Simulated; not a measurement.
Geometry relaxation of Cs2Ta

System: Cs2Ta (Fd-3m, 6 atoms in the cell).
Method: DFT, PBE, paw_fr, spin-orbit coupling.

The structure was made by swapping elements on the sites of another compound; it need not be a known phase. The run did not end well. Figures and captions count atoms from 1; the log counts them from 0 in places.

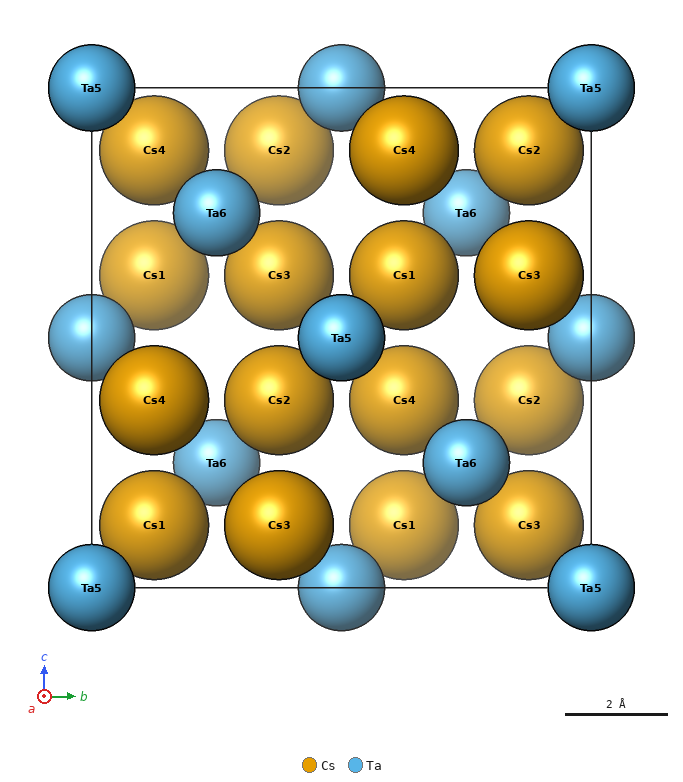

Fig. 1: The input geometry (spheres-only view of the cell 4 times as large as that of the calculation, set on its symmetry axes, along the a axis; atoms are numbered from 1 in the order of the input).

## The input
```yaml
crystal:
  lattice:
    - [0.0, 4.8987137168, 4.8987137168]
    - [4.8987137168, 0.0, 4.8987137168]
    - [4.8987137168, 4.8987137168, 0.0]
  atoms:
    - { symbol: Cs, position: [0.625, 0.625, 0.625] }
    - { symbol: Cs, position: [0.125, 0.625, 0.625] }
    - { symbol: Cs, position: [0.625, 0.625, 0.125] }
    - { symbol: Cs, position: [0.625, 0.125, 0.625] }
    - { symbol: Ta, position: [0.0, 0.0, 0.0] }
    - { symbol: Ta, position: [0.25, 0.25, 0.25] }
basis:
  ecutwfc: 420
kpoints:
  mp_grid: { grid: [12, 12, 12] }
hamiltonian:
  xc: pbe
  pseudopotentials: { kind: paw_fr }
scf:
  occupations: { method: gaussian, width: 0.1 }
output:
  forces: true
  eigenvalues: true
  stress: true
relax:
  adjacent_minimum: "off"
  f_tol: 0.01
  max_steps: 80
  cell: { stress_tol: 0.05 }
accuracy: medium
magnetization:
  noncollinear: true
  spin_orbit: true
```

Machine: 1 thread of Arm Neoverse V1, 112 GiB of memory available, shared host.

Run as:
```bash
dft run input.yaml --threads 1 --pin off --max-ram 2560MiB --backend cpu --events-out ev --progress --plain --runs-dir out
```

## Output
```
Engine: dft, aarch64-unknown-linux-gnu
Pseudopotentials: kind: paw_fr
Pseudopotential: Cs, paw_fr, valence charge 9, recommended cutoff 420 eV (normal), Cs.paw#standard-fr
Pseudopotential: Ta, paw_fr, valence charge 13, recommended cutoff 420 eV (normal), Ta.paw#standard-fr
Functional definition: PBE
  parameter kappa = 0.804
  parameter beta = 0.06672455060314922
  exchange = pbe_x(kappa = kappa, mu = beta*pi^2/3)
  correlation = pbe_c(beta = beta)
non-collinear run that drives no moment, with spin-orbit: no starting moment large enough to seed its density (crystal.atoms[].spin), no starting occupations that ask for one, no magnetisation constraint and no magnetic field, so the semilocal B_xc is pinned to zero
Crystal: 6 atoms, lattice volume = 235.113 Å³
Basis set: ecut = 420 eV, 4645 PW (Γ), exchange–correlation on 96×96×96 points (8 copies of the dense FFT grid, shifted against one another)
Bands: 76, of which v1, the nominal top of the filled ones, is band 62 counted from 1 (61 counted from 0)
Symmetry: 48 space group operations + 48 with time reversal
Magnetic group: BNS 227.129 (UNI 1631), of the structure as read, at distance tolerance 6.2e-5 Å
k-points: 72 of 1728
Projection manifold: j_resolved (fully-relativistic pseudo-atomic orbitals)
Non-local potential: Cs, projectors of the file, l = 0: 3, l = 1: 4, l = 2: 4, l = 3: 4
Non-local potential: Ta, projectors of the file, l = 0: 3, l = 1: 4, l = 2: 4, l = 3: 2
PAW form: soft (Blöchl's): semilocal exchange-correlation on the pseudo side does not see the compensation charge
PAW one-centre angular grid: Cs, 194 points (default); XC on 64 Gauss nodes
PAW one-centre angular grid: Ta, 590 points (default); XC on 64 Gauss nodes
Initial density: superposition of atomic densities (chi_scale 0.1, normalization cell, long waves kept (reshape's long-wave potential 0.00 eV rms))
Initial wavefunctions: pseudopotential atomic-orbital guess
Functional: x = pbe(κ = 0.804, μ = 0.2195149727645171), c = pbe(β = 0.06672455060314922)
SCF iter   1: F=—  HF=-42599.438397 eV  |F-HF|=—  |Δ(HF+E_count)|=         —  Δρ=5.62e-2  dr2=2.82e1  dr2_m=0.00e0 (ungated)  ethr=3.10e-3  |M|=0.00e0 ∫|m|=0.00e0 μB  |m|>n=0.0e0 m-floor=0.0e0 τ_xc=0.0e0  β_m=0.30  ⟨swp⟩=11.7  Hψ=17503  notcnv=0
preconditioner: auto → Kerker (q_TF=auto, 2.185 Å⁻¹)  [metal: Δε(μ)=0.006 eV  Ē_g=8.085 eV  σ=0.100 eV  W_gap=0.04  n_scr=50 (ndim 8)  ℏωp=14.9 eV  f_vac=0.000  D(μ)=10.06/eV (n_scr^D=64)]
spin=Noncollinear: Kerker preconditioning applied to the charge; magnetization (m_x, m_y, m_z) channels mix plain (no charge-response kernel on spin).
SCF iter   2: F=—  HF=-42596.287157 eV  |F-HF|=—  |Δ(HF+E_count)|=    3.15e0  Δρ=2.16e-2  dr2=3.46e0  dr2_m=0.00e0 (ungated)  ethr=3.10e-3  |M|=0.00e0 ∫|m|=0.00e0 μB  |m|>n=0.0e0 m-floor=0.0e0 τ_xc=0.0e0  β_m=0.38  ⟨swp⟩=3.9  Hψ=6962  notcnv=0  defer=188
SCF iter   3: F=—  HF=-42595.896159 eV  |F-HF|=—  |Δ(HF+E_count)|=   3.91e-1  Δρ=5.01e-3  dr2=8.68e-2  dr2_m=0.00e0 (ungated)  ethr=3.10e-3  |M|=0.00e0 ∫|m|=0.00e0 μB  |m|>n=0.0e0 m-floor=0.0e0 τ_xc=0.0e0  β_m=0.58  ⟨swp⟩=4.6  Hψ=5494  notcnv=0  defer=206
SCF iter   4: F=—  HF=-42595.923916 eV  |F-HF|=—  |Δ(HF+E_count)|=   2.78e-2  Δρ=2.42e-3  dr2=3.16e-2  dr2_m=0.00e0 (ungated)  ethr=1.40e-4  |M|=0.00e0 ∫|m|=0.00e0 μB  |m|>n=0.0e0 m-floor=0.0e0 τ_xc=0.0e0  β_m=0.60  ⟨swp⟩=3.7  Hψ=5057  notcnv=0  defer=174
SCF iter   5: F=—  HF=-42595.923424 eV  |F-HF|=—  |Δ(HF+E_count)|=   4.92e-4  Δρ=1.50e-3  dr2=1.14e-2  dr2_m=0.00e0 (ungated)  ethr=5.10e-5  |M|=0.00e0 ∫|m|=0.00e0 μB  |m|>n=0.0e0 m-floor=0.0e0 τ_xc=0.0e0  β_m=0.80  ⟨swp⟩=1.1  Hψ=2701  notcnv=0  defer=168
SCF iter   6: F=—  HF=-42595.921188 eV  |F-HF|=—  |Δ(HF+E_count)|=   2.24e-3  Δρ=5.06e-4  dr2=2.95e-3  dr2_m=0.00e0 (ungated)  ethr=1.84e-5  |M|=0.00e0 ∫|m|=0.00e0 μB  |m|>n=0.0e0 m-floor=0.0e0 τ_xc=0.0e0  β_m=0.82  ⟨swp⟩=2.0  Hψ=3255  notcnv=0  defer=168
```

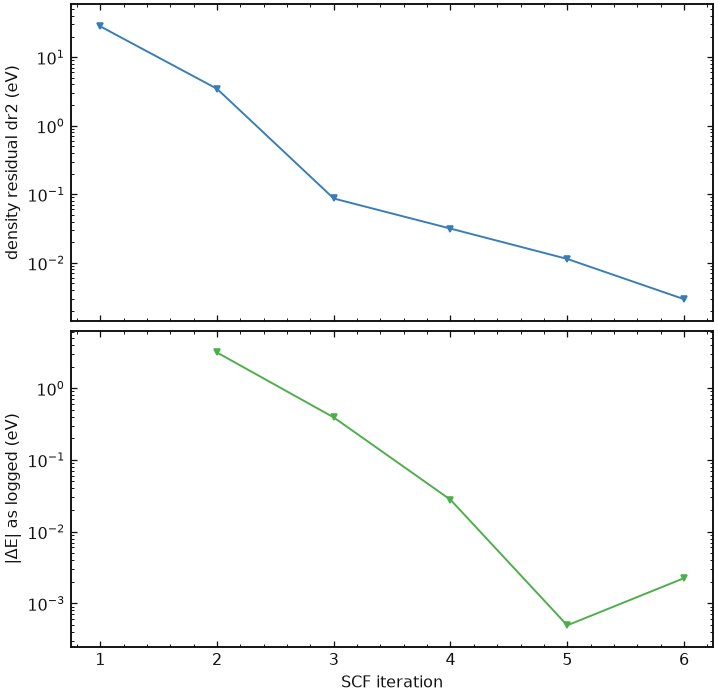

Fig. 2: Convergence of the self-consistent field: density residual dr2 and size of the energy change against the SCF iteration. The run ended after 6 iterations.

## What the run reported

```csv
quantity,value
outcome,stopped at the time limit
space group (tolerance 0.01 Å),Fd-3m (227)
wall time,4.1 min
peak memory,1.9 GiB
```

Settings chosen away from the usual ones: accuracy set to medium; hamiltonian.pseudopotentials set to {"kind": "paw_fr"}; magnetization set to {"noncollinear": true, "spin_orbit": true}; kpoints.mp_grid.grid set to [12, 12, 12] (from [8, 8, 8]). The run was cut off by its time limit, so the output is incomplete.
